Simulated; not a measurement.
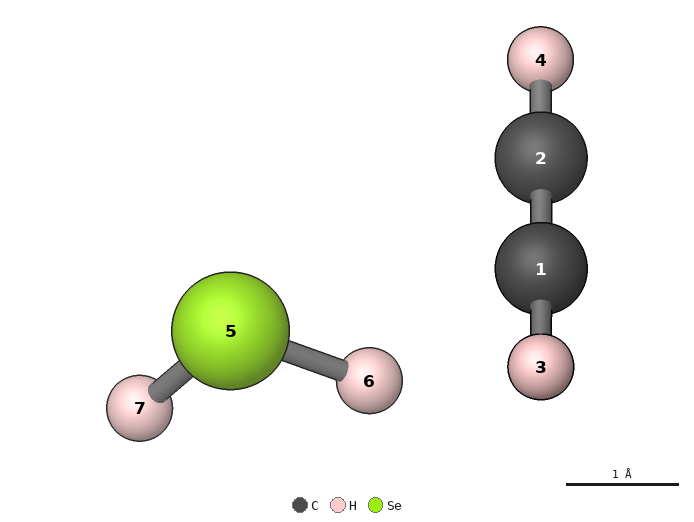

Simulated data, not a measurement (program: the program).

The atoms are numbered. Geometry: a pair of rigid molecules at a changed separation.

List the bonds and their lengths.

```json
{"bond": "C1–C2", "length (Å)": "1.198", "order": "triple"}
{"bond": "C1–H3", "length (Å)": "1.065", "order": "single"}
{"bond": "C2–H4", "length (Å)": "1.065", "order": "single"}
{"bond": "Se5–H6", "length (Å)": "1.465", "order": "single"}
{"bond": "Se5–H7", "length (Å)": "1.470", "order": "single"}
```

Run time: the PBE-D4/def2-TZVPPD run behind this (7 atoms in its input) needed 1.1 s on 4 threads of Arm Neoverse V2. The host was shared with other jobs. The program was a development build.
